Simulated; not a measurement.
**C5H8O2: which of these isomers lies lowest?**

3 of its isomers, all singlets with charge 0: A = methyl crotonate `C/C=C/C(=O)OC`; B = delta-valerolactone `O=C1CCCCO1`; C = methyl cyclopropanecarboxylate `COC(=O)C1CC1`.

Shapes, held fixed at every level: PBE0-D4/def2-TZVP. Flexible molecules stand in one conformer, not always the lowest. Programs: an electronic-structure code.

Electronic energies in kJ/mol, without zero-point or thermal terms.

| level | kind | B − A | C − A |
| --- | --- | --- | --- |
| HF/def2-TZVPP | Hartree–Fock | -31.8 | +45.1 |
| r2SCAN-D4/def2-TZVPP | meta-GGA | -46.5 | +30.0 |
| BHLYP-D4/def2-TZVPP | global hybrid | -45.6 | +37.4 |
| wB97X-V/def2-TZVPP | range-separated hybrid | -60.8 | +19.3 |
| B2PLYP/def2-TZVPP | double hybrid | -36.6 | +39.2 |
| MP2/def2-SVP | perturbation theory | -55.4 | +16.4 |
| CCSD(T)/CBS estimate | coupled cluster or CI | -49.1 | +33.5 |

The highest level, CCSD(T)/CBS estimate, puts B lowest of these. All levels agree on that. The B − A difference spans -60.8 to -31.8 kJ/mol over the levels. The CBS estimate extrapolates MP2 from def2-TZVPP and def2-QZVPP and adds CCSD(T) − MP2 in the triple-zeta set, cores frozen.

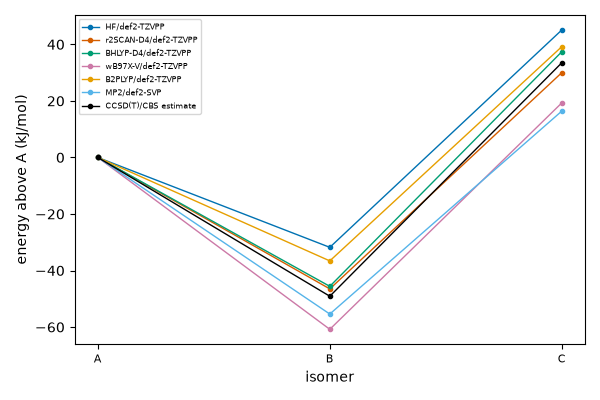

Relative energies of the isomers.

Time and hardware: 24 timed runs behind this (inputs of 15 atoms) took 1.7 s to 4.7 min of wall time each (median 4.8 s), on one NVIDIA H100 GPU, with 2 threads of AMD EPYC 7R13. The hosts and some GPUs were shared with other jobs. The program was a development build.
